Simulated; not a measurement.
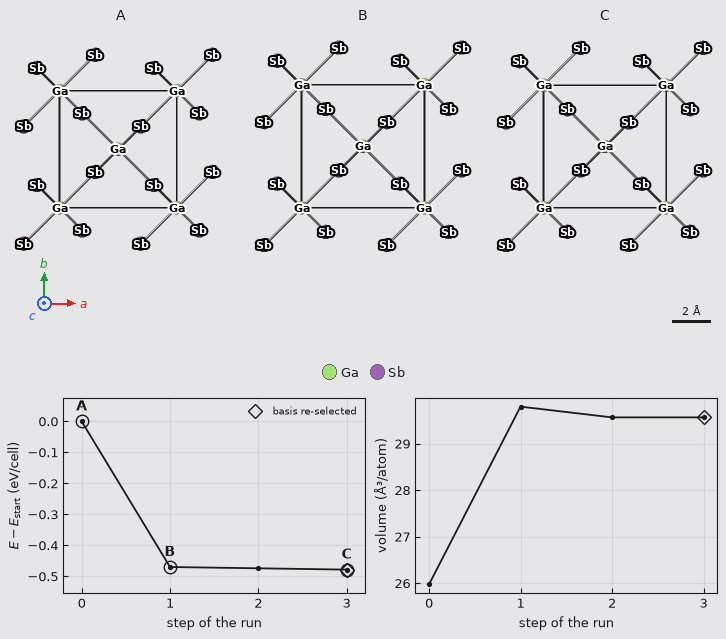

Frames of a relaxation of crystalline GaSb₂ (built on the rutile_136 type) (coarse preliminary run), marked on the history of the run. A ball-and-stick model of the cell of the calculation, seen along the c axis.

Case: rutile type (P4_2/mnm, No. 136).

The calculation used an electronic-structure code, DFT PBE, scalar-relativistic, plane waves, PAW.

Input file:
```yaml
crystal:
  lattice:
    - [6.231428276, 0.0, 0.0]
    - [0.0, 6.231428276, 0.0]
    - [0.0, 0.0, 4.0136691922]
  atoms:
    - { symbol: Ga, position: [0.0, 0.0, 0.0] }
    - { symbol: Ga, position: [0.5, 0.5, 0.5] }
    - { symbol: Sb, position: [0.306, 0.306, 0.0] }
    - { symbol: Sb, position: [0.194, 0.806, 0.5] }
    - { symbol: Sb, position: [0.694, 0.694, 0.0] }
    - { symbol: Sb, position: [0.806, 0.194, 0.5] }
basis:
  ecutwfc: 420
kpoints:
  mp_grid: { grid: [4, 4, 4] }
hamiltonian:
  xc: pbe
scf:
  occupations: { method: gaussian, width: 0.1 }
  lower_state_search: "off"
output:
  forces: true
  stress: true
  eigenvalues: true
relax:
  adjacent_minimum: "off"
  f_tol: 0.04
  max_steps: 70
  cell: { stress_tol: 0.4 }
```

Launched with:
```bash
dft run input.yaml --threads 1 --pin off --max-ram 2560MiB --backend cpu --events-out ev --progress --plain --runs-dir out
```

Q: What happens along the run?

A: The largest moves relative to the cell, 0.017 Å, are those of Sb3, Sb4, Sb5 and Sb6. Sb3 goes along [−1 −1 0]. Ga stays in place. Cell: a = b 6.231 → 6.522 Å (+4.7 %), c 4.014 → 4.171 Å (+3.9 %). Volume +13.8 %. Some distances before and after: Ga1–Sb4 2.636 → 2.759 Å, Ga1–Sb3 2.697 → 2.805 Å. The space group stays P4_2/mnm (No. 136). After 2 accepted moves (3 points after the start) the energy has fallen by 0.478 eV per cell of the calculation. The largest force component goes from 0.24 to 0.023 eV/Å. The pressure goes from 8.04 to −0.10 GPa. At 1 point the geometry stayed and the basis and grid were re-selected for the new cell (energy shift of 4.3 meV per cell of the calculation at most each time). Cost: 23 s on 1 thread of Intel(R) Xeon(R) 6975P-C (Granite Rapids), with other jobs on the host, peak memory 0.54 GiB. Energy changes below include the shifts from bases selected anew. From step 0 to 1: Sb atoms move most (0.02 Å), volume +14.7 %, energy −0.470 eV per cell of the calculation. From step 1 to 3: volume −0.8 %, energy −8.5 meV per cell of the calculation.

| step | E − E(0), meV/atom | largest force component, eV/Å | pressure, GPa | volume, Å³/atom | note |
| --- | --- | --- | --- | --- | --- |
| 0 | 0.00 | 0.2404 | 8.04 | 25.976 |  |
| 1 | -78.26 | 0.0522 | -0.49 | 29.798 |  |
| 2 | -78.95 | 0.0226 | -0.09 | 29.567 |  |
| 3 | -79.67 | 0.0227 | -0.10 | 29.567 | same geometry, new basis |

Limits of the set-up: the k-point mesh may be coarse for a cell with partly filled bands.
